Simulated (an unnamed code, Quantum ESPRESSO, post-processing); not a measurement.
# Sr(111), 5 layers: capacitance across a vacuum gap, part 4 of 6

How does the Fermi level of Sr(111), 5 layers move as charge is added against a counter-electrode?

Quantum ESPRESSO 7.5; plane-wave DFT, PBE, GBRV ultrasoft pseudopotentials; geometry by the unnamed code with PAW datasets.

So far. Step 6 (SCF with pw.x: charge 0.024 e): The electrode's potential over the Fermi level goes from 2.651 to 3.862 eV, the far face's from 2.675 to 2.678 eV. Step 7 (Self-consistent run: charge 0.048 e): The electrode's potential over the Fermi level goes from 3.862 to 5.131 eV, the far face's from 2.678 to 2.674 eV.

**8. Ground state: charge 0.096 e**

q5.in

```
&control
  prefix = 'q5'
  outdir = './out'
  pseudo_dir = './pseudo'
  calculation = 'scf'
  tprnfor = .true.
/
&system
  ibrav = 0
  nat = 5
  ntyp = 1
  ecutwfc = 40
  ecutrho = 200
  occupations = 'smearing'
  smearing = 'mv'
  degauss = 0.02
  assume_isolated = 'esm'
  esm_bc = 'bc3'
  tot_charge = 0.096
/
&electrons
  conv_thr = 1e-08
  mixing_beta = 0.4
  electron_maxstep = 120
  mixing_mode = 'local-TF'
  startingpot = 'file'
/
ATOMIC_SPECIES
  Sr  87.6200  sr_pbe_v1.uspp.F.UPF
CELL_PARAMETERS angstrom
  4.29920922958954 0.00000000000000 0.00000000000000
  2.14960461479477 3.72322440900906 0.00000000000000
  0.00000000000000 0.00000000000000 29.04115854670000
ATOMIC_POSITIONS crystal
  Sr  0.666666666667 0.666666666667 -0.222087677470
  Sr  0.000000000000 0.000000000000 -0.101214757370
  Sr  0.333333333333 0.333333333333 0.019658162730
  Sr  0.666666666667 0.666666666667 0.139210028951
  Sr  -0.000000000000 -0.000000000000 0.256521565443
K_POINTS automatic
  6 6 1 0 0 0
```

Started as:

```bash
$ cp -r out/q4.save out/q5.save
$ OMP_NUM_THREADS=1 mpirun -n 4 pw.x -nk 2 -in q5.in > q5.out
```

Log:

```text
[banner, memory and clock lines left out]
Program PWSCF v.7.5 starts
[...]
Message from routine setup:
[...]
number of electrons       =        49.90
     number of Kohn-Sham states=           30
     kinetic-energy cutoff     =      40.0000  Ry
     charge density cutoff     =     200.0000  Ry
[...]
number of k points=     7  Marzari-Vanderbilt smearing, width (Ry)=  0.0200
[...]
Dense  grid:   149959 G-vectors     FFT dimensions: (  40,  40, 250)
[...]
The initial density is read from file :
[...]
negative rho (up, down):  3.327E-01 0.000E+00
     Starting wfcs are   65 randomized atomic wfcs
[...]
negative rho (up, down):  3.387E-01 0.000E+00
[...]
estimated scf accuracy    <      21.86248989 Ry
[...]
negative rho (up, down):  3.360E-01 0.000E+00
[...]
estimated scf accuracy    <       4.24254359 Ry
[...]
negative rho (up, down):  3.330E-01 0.000E+00
[...]
estimated scf accuracy    <       2.16611586 Ry
[...]
negative rho (up, down):  3.357E-01 0.000E+00
[...]
estimated scf accuracy    <       1.49470387 Ry
[...]
negative rho (up, down):  3.323E-01 0.000E+00
[...]
estimated scf accuracy    <      86.49763821 Ry
[...]
negative rho (up, down):  3.323E-01 0.000E+00
[...]
estimated scf accuracy    <      34.86295191 Ry
[...]
negative rho (up, down):  3.322E-01 0.000E+00
[...]
estimated scf accuracy    <      20.64864596 Ry
[...]
negative rho (up, down):  3.322E-01 0.000E+00
[...]
estimated scf accuracy    <      22.02611247 Ry
[...]
negative rho (up, down):  3.321E-01 0.000E+00
[...]
estimated scf accuracy    <      18.35153100 Ry
[...]
negative rho (up, down):  3.322E-01 0.000E+00
[...]
estimated scf accuracy    <      18.61108028 Ry
[...]
negative rho (up, down):  3.329E-01 0.000E+00
[...]
estimated scf accuracy    <      20.61168052 Ry
[...]
negative rho (up, down):  3.324E-01 0.000E+00
[...]
estimated scf accuracy    <      17.40071736 Ry
[...]
negative rho (up, down):  3.330E-01 0.000E+00
[...]
estimated scf accuracy    <       0.00000065 Ry
[...]
negative rho (up, down):  3.330E-01 0.000E+00
[...]
estimated scf accuracy    <       0.00000077 Ry
[...]
negative rho (up, down):  3.330E-01 0.000E+00
[...]
estimated scf accuracy    <       0.00000069 Ry
[...]
negative rho (up, down):  3.330E-01 0.000E+00
[...]
estimated scf accuracy    <       0.00000092 Ry
[...]
negative rho (up, down):  3.330E-01 0.000E+00
[...]
estimated scf accuracy    <       0.00000040 Ry
[...]
negative rho (up, down):  3.330E-01 0.000E+00
[...]
estimated scf accuracy    <       0.00000019 Ry
[...]
negative rho (up, down):  3.330E-01 0.000E+00
[...]
estimated scf accuracy    <       0.00000006 Ry
[...]
negative rho (up, down):  3.330E-01 0.000E+00
[...]
estimated scf accuracy    <       0.00000002 Ry
[...]
negative rho (up, down):  3.330E-01 0.000E+00
[...]
estimated scf accuracy    <       0.00000002 Ry
[...]
negative rho (up, down):  3.330E-01 0.000E+00
[...]
the Fermi energy is    -7.7940 ev
!    total energy              =    -350.63958871 Ry
     estimated scf accuracy    <          4.9E-09 Ry
     smearing contrib. (-TS)   =      -0.00458731 Ry
     internal energy E=F+TS    =    -350.63500140 Ry
[...]
one-electron contribution =  -23232.84911631 Ry
     hartree contribution      =   11597.33156190 Ry
     xc contribution           =     -90.52483244 Ry
     ewald contribution        =   11375.40738545 Ry
     convergence has been achieved in  73 iterations
     negative rho (up, down):  3.330E-01 0.000E+00
[...]
Total force =     0.003569     Total SCF correction =     0.000234
[...]
```

Numbers from this step:

- Fermi energy: -7.794 eV
- vacuum line at the lower end of the cell, over the Fermi level: 2.680 eV
- slope of the potential above: 1.089 eV/Å
- vacuum line at the upper end of the cell, over the Fermi level: 7.796 eV

The electrode's potential over the Fermi level goes from 5.131 to 7.796 eV, the far face's from 2.674 to 2.680 eV.

Gauss's law asks for a slope of 180.95 q/A = 1.085 eV/Å in the gap; the run gives 1.089.

Each curve counts from the Fermi level of its own run.

The potential energy (potential at -0.024 e) oscillates, so the rows of the table below give means over windows of 3.48 Å about each position, cut where the curve ends. Its maxima inside the range that stand out by 2 % of the span (Å: eV): -4.7: 1.61, -1.2: 1.64, 2.3: 1.58, 5.7: 1.45, 10.6: 2.44. Its minima: -6.5: -14.8, -2.9: -14.8, 0.6: -14.8, 4.1: -14.7, 7.4: -14.9.

The runs together. Table of potential energy by z; means over each step:

| z (Å) | potential at -0.024 e (eV) | potential at 0 e (eV) | potential at 0.024 e (eV) | potential at 0.048 e (eV) | potential at 0.096 e (eV) |
| --- | --- | --- | --- | --- | --- |
| -12.78 | 2.67 | 2.67 | 2.68 | 2.67 | 2.68 |
| -9.30 | 2.10 | 2.10 | 2.10 | 2.10 | 2.11 |
| -5.82 | -4.19 | -4.19 | -4.19 | -4.19 | -4.18 |
| -2.34 | -4.05 | -4.05 | -4.05 | -4.05 | -4.04 |
| 1.14 | -4.08 | -4.08 | -4.08 | -4.08 | -4.07 |
| 4.62 | -4.11 | -4.11 | -4.10 | -4.10 | -4.10 |
| 8.10 | -4.09 | -4.10 | -4.11 | -4.12 | -4.11 |
| 11.58 | 2.23 | 2.59 | 3.02 | 3.50 | 4.59 |

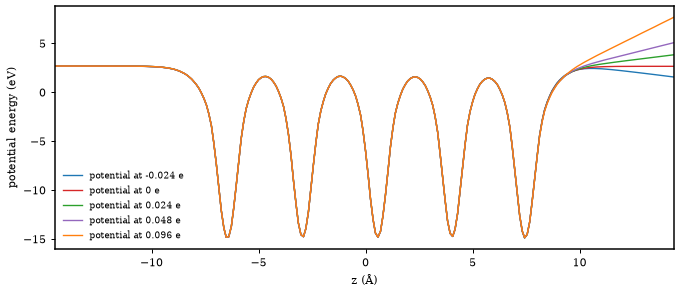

Potential energy, plotted against z.

**9. Potential against charge, and the capacitance**

Read from the output:

```
mean capacitance (straight-line fit) : 1.907 μF/cm²
effective gap ε₀/C                   : 4.643 Å
```

Table of electrode's potential less the Fermi level by charge of the slab:

| charge of the slab (1e13 e/cm²) | electrode's potential less the Fermi level (eV) |
| --- | --- |
| -1.50 | 1.53 |
| 0.00 | 2.65 |
| 1.50 | 3.86 |
| 3.00 | 5.13 |
| 6.00 | 7.80 |

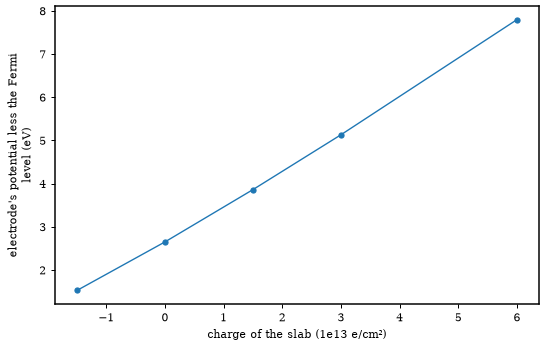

Electrode's potential less the Fermi level against charge of the slab.

Table of differential capacitance by charge of the slab:

| charge of the slab (1e13 e/cm²) | differential capacitance (μF/cm²) |
| --- | --- |
| -0.75 | 2.14 |
| 0.75 | 1.98 |
| 2.25 | 1.89 |
| 4.50 | 1.80 |

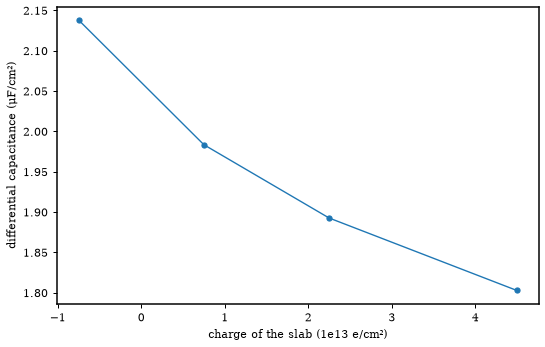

Differential capacitance, plotted against charge of the slab.

**10. SCF with pw.x: constant Fermi level -5.0 eV**

GC-SCF turns the question round: the Fermi level is set (gcscf_mu, against the electrode) and the charge is found.

mu0.in, as its differences from the input of step 8:

```diff
@@ -1,3 +1,3 @@
 &control
-  prefix = 'q5'
+  prefix = 'mu0'
   outdir = './out'
@@ -18,10 +18,14 @@
   esm_bc = 'bc3'
-  tot_charge = 0.096
+  lgcscf = .true.
+  gcscf_mu = -5.0
+  gcscf_conv_thr = 0.001
 /
 &electrons
-  conv_thr = 1e-08
-  mixing_beta = 0.4
-  electron_maxstep = 120
-  mixing_mode = 'local-TF'
-  startingpot = 'file'
+  conv_thr = 1e-09
+  mixing_beta = 0.2
+  electron_maxstep = 160
+  mixing_mode = 'TF'
+  diagonalization = 'rmm-davidson'
+  diago_rmm_conv = .false.
+  diago_full_acc = .true.
 /
```

Started as:

```bash
$ OMP_NUM_THREADS=1 mpirun -n 4 pw.x -nk 2 -in mu0.in > mu0.out
```

Log:

```text
[banner, memory and clock lines left out]
Program PWSCF v.7.5 starts
[citation notice left out]

[...]
Message from routine iosys:
[...]
Message from routine setup:
[...]
bravais-lattice index     =            0
     lattice parameter (alat)  =       8.1243  a.u.
     unit-cell volume          =    3137.0276 (a.u.)^3
     number of atoms/cell      =            5
     number of atomic types    =            1
     number of electrons       =        50.00
     number of Kohn-Sham states=           30
     kinetic-energy cutoff     =      40.0000  Ry
     charge density cutoff     =     200.0000  Ry
     scf convergence threshold =      1.0E-09
     mixing beta               =       0.2000
     number of iterations used =            8  TF        mixing
     Exchange-correlation= SLA  PW   PBE  PBE
                           (   1   4   3   4   0   0   0)

     Effective Screening Medium Method
     Boundary Conditions: Vacuum-Slab-Metal
     total charge in unit cell        =   0.0000
     grid points for fit at edges     =        4

     >>>>> Grand-Canonical SCF is activated <<<<<
     Initial Total Charge  =     0.000000 e
     Target Fermi Energy   =    -5.000000 eV
     Thr. of Fermi Energy  =     0.001000 eV
     Wave-shift of Kerker  =     0.400000 bohr^-1
     Wave-shift of Hartree =     1.500000 bohr^-1
     Mixing Rate of Fermi  =     0.050000

[...]
PseudoPot. # 1 for Sr read from file:
     ./pseudo/sr_pbe_v1.uspp.F.UPF
     Pseudo is Ultrasoft + core correction, Zval = 10.0
     Generated by new atomic code, or converted to UPF format
     Using radial grid of  883 points,  6 beta functions with:
                l(1) =   0
                l(2) =   0
                l(3) =   1
                l(4) =   1
                l(5) =   2
                l(6) =   2
     Q(r) pseudized with  6 coefficients,  rinner =    1.400   1.400   1.400
                                                       1.400   1.400

     atomic species   valence    mass     pseudopotential
     Sr               10.00    87.62000     Sr( 1.00)

      6 Sym. Ops. (no inversion) found

[...]
number of k points=     7  Marzari-Vanderbilt smearing, width (Ry)=  0.0200
[...]
Dense  grid:   149959 G-vectors     FFT dimensions: (  40,  40, 250)

     Smooth grid:   107357 G-vectors     FFT dimensions: (  36,  36, 225)

     Check: negative core charge=   -0.000001

     Initial potential from superposition of free atoms

     starting charge      49.8317, renormalised to      50.0000

     negative rho (up, down):  3.200E-01 0.000E+00
     Starting wfcs are   65 randomized atomic wfcs

     Self-consistent Calculation

     iteration #  1     ecut=    40.00 Ry     beta= 0.20
     Davidson diagonalization with overlap
     ethr =  1.00E-05,  avg # of iterations = 27.0

     negative rho (up, down):  3.202E-01 0.000E+00

     total energy              =    -350.71279210 Ry
     estimated scf accuracy    <       0.03905315 Ry

     total charge of GC-SCF    =       0.00920768 e
     the Fermi energy          =      -4.08000921 eV
                        (error :       0.91999079 eV)

     iteration #  2     ecut=    40.00 Ry     beta= 0.20
[...]
negative rho (up, down):  3.206E-01 0.000E+00

[...]
total energy              =    -350.65891951 Ry
     estimated scf accuracy    <       0.03982431 Ry

     total charge of GC-SCF    =       0.00961676 e
     the Fermi energy          =      -4.90800646 eV
                        (error :       0.09199354 eV)

     iteration #  3     ecut=    40.00 Ry     beta= 0.20
     RMM-DIIS diagonalization
     c_bands:  1 eigenvalues not converged
     c_bands:  2 eigenvalues not converged
[...]
negative rho (up, down):  3.220E-01 0.000E+00

[...]
total energy              =    -350.67441477 Ry
     estimated scf accuracy    <       0.02978022 Ry

     total charge of GC-SCF    =       0.01987463 e
     the Fermi energy          =      -4.11174688 eV
                        (error :       0.88825312 eV)

     iteration #  4     ecut=    40.00 Ry     beta= 0.20
     RMM-DIIS diagonalization
[...]
negative rho (up, down):  3.261E-01 0.000E+00

[...]
total energy              =    -350.66302227 Ry
     estimated scf accuracy    <       0.01339620 Ry

     total charge of GC-SCF    =       0.03261540 e
     the Fermi energy          =      -4.93498251 eV
                        (error :       0.06501749 eV)

     iteration #  5     ecut=    40.00 Ry     beta= 0.20
[...]
negative rho (up, down):  3.275E-01 0.000E+00

[...]
total energy              =    -350.66883413 Ry
     estimated scf accuracy    <       0.00929660 Ry

     total charge of GC-SCF    =       0.03063274 e
     the Fermi energy          =      -4.87545292 eV
                        (error :       0.12454708 eV)

     iteration #  6     ecut=    40.00 Ry     beta= 0.20
     RMM-DIIS diagonalization
[...]
negative rho (up, down):  3.321E-01 0.000E+00

[...]
total energy              =    -350.67919481 Ry
     estimated scf accuracy    <       0.00232796 Ry

     total charge of GC-SCF    =       0.02766423 e
     the Fermi energy          =      -5.08650224 eV
                        (error :       0.08650224 eV)

[...]
iteration # 26     ecut=    40.00 Ry     beta= 0.20
     RMM-DIIS diagonalization
[...]
negative rho (up, down):  3.330E-01 0.000E+00

[...]
total energy              =    -350.67987658 Ry
     estimated scf accuracy    <       0.00000003 Ry

     total charge of GC-SCF    =       0.04552241 e
     the Fermi energy          =      -4.99972924 eV
                        (error :       0.00027076 eV)

     iteration # 27     ecut=    40.00 Ry     beta= 0.20
     RMM-DIIS diagonalization
[...]
negative rho (up, down):  3.330E-01 0.000E+00

[...]
total energy              =    -350.67987815 Ry
     estimated scf accuracy    <          2.9E-09 Ry

     total charge of GC-SCF    =       0.04555506 e
     the Fermi energy          =      -4.99988333 eV
                        (error :       0.00011667 eV)

     iteration # 28     ecut=    40.00 Ry     beta= 0.20
     RMM-DIIS diagonalization
[...]
negative rho (up, down):  3.330E-01 0.000E+00

[...]
total energy              =    -350.67991186 Ry
     estimated scf accuracy    <          1.8E-09 Ry

     total charge of GC-SCF    =       0.04557005 e
     the Fermi energy          =      -4.99989762 eV
                        (error :       0.00010238 eV)

     iteration # 29     ecut=    40.00 Ry     beta= 0.20
     RMM-DIIS diagonalization
[...]
negative rho (up, down):  3.330E-01 0.000E+00

[...]
End of self-consistent calculation

          k = 0.0000 0.0000 0.0000 ( 13449 PWs)   bands (ev):

   -41.9879 -41.9694 -41.6325 -41.6251 -41.5750 -24.0271 -24.0203 -23.8630
   -23.8630 -23.8431 -23.8431 -23.6807 -23.6033 -23.5449 -23.5449 -23.5370
   -23.5324 -23.5324 -23.4848 -23.4848  -8.5318  -8.2275  -7.7120  -7.0572
    -6.4205  -4.9076  -4.6041  -4.2626  -3.8436  -3.3190

          k = 0.0000 0.1925 0.0000 ( 13358 PWs)   bands (ev):

   -41.9858 -41.9673 -41.6301 -41.6233 -41.5729 -24.0218 -24.0148 -23.8979
   -23.8782 -23.8713 -23.8514 -23.6707 -23.6087 -23.5752 -23.5659 -23.5546
   -23.5397 -23.5372 -23.5165 -23.4927  -8.1522  -7.8563  -7.3506  -6.7008
    -6.0523  -4.8874  -4.5298  -4.1962  -3.8659  -3.5152

[...]
the Fermi energy is    -5.0000 ev

!    total energy              =    -350.68002107 Ry
     estimated scf accuracy    <          9.2E-10 Ry

!    total charge of GC-SCF    =       0.04556732 e
     smearing contrib. (-TS)   =      -0.00477013 Ry
     internal energy E=F+TS    =    -350.67525094 Ry

     The total energy is F=E-TS. E is the sum of the following terms:
     one-electron contribution =  -23243.14087381 Ry
     hartree contribution      =   11607.61359555 Ry
     xc contribution           =     -90.53861245 Ry
     ewald contribution        =   11375.40738545 Ry
     pot.stat. contrib. (-muN) =      -0.01674568 Ry

     convergence has been achieved in  29 iterations

     negative rho (up, down):  3.330E-01 0.000E+00

     Forces acting on atoms (cartesian axes, Ry/au):

     atom    1 type  1   force =     0.00000000    0.00000000    0.00250999
     atom    2 type  1   force =     0.00000000    0.00000000   -0.00162042
     atom    3 type  1   force =     0.00000000    0.00000000   -0.00106657
     atom    4 type  1   force =     0.00000000    0.00000000    0.00017279
     atom    5 type  1   force =     0.00000000    0.00000000    0.00028820

     Total force =     0.003190     Total SCF correction =     0.000657
     SCF correction compared to forces is large: reduce conv_thr to get better values

[...]
```

Read from the output:

* Fermi energy: -5 eV
* charge found by GC-SCF: 0.04557 e
* vacuum line at the lower end of the cell, over the Fermi level: 2.691 eV
* slope of the potential above: 0.5170 eV/Å
* vacuum line at the upper end of the cell, over the Fermi level: 5.001 eV

The potential energy, planar mean oscillates, so the rows of the table below give means over windows of 3.48 Å about each position, cut where the curve ends. Its maxima inside the range that stand out by 2 % of the span (Å: eV): -4.7: 1.63, -1.2: 1.65, 2.3: 1.58, 5.7: 1.44. Its minima: -6.5: -14.8, -2.9: -14.8, 0.6: -14.8, 4.1: -14.7, 7.4: -14.9.

Electrostatic potential energy of an electron; zero at the Fermi level. The potential energy, planar mean by z; means over each step:

| z (Å) | potential energy, planar mean (eV) |
| --- | --- |
| -12.78 | 2.69 |
| -9.30 | 2.12 |
| -5.82 | -4.17 |
| -2.34 | -4.04 |
| 1.14 | -4.07 |
| 4.62 | -4.10 |
| 8.10 | -4.12 |
| 11.58 | 3.45 |

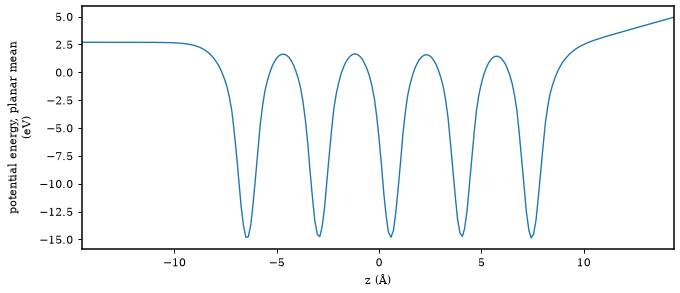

Potential energy, planar mean against z.

Gauss's law asks for a slope of 180.95 q/A = 0.515 eV/Å in the gap; the run gives 0.517.

(Part 4 of 6 ends here.)

[Logs are printed without paths, hosts, clocks, repeated set-up lines and the standing remarks that a program may print on its own settings, such as how far it seeks lower states.]

[Hosts, paths, dates, database ids (printed as entryN), source tags and the programs' standing remarks are cut or masked in the printed files.]

[Maps of the electrostatic potential energy from the unnamed code leave out the sawtooth potential of an applied field or a dipole correction, so their vacuum need not be flat; planar profiles and work functions include it.]
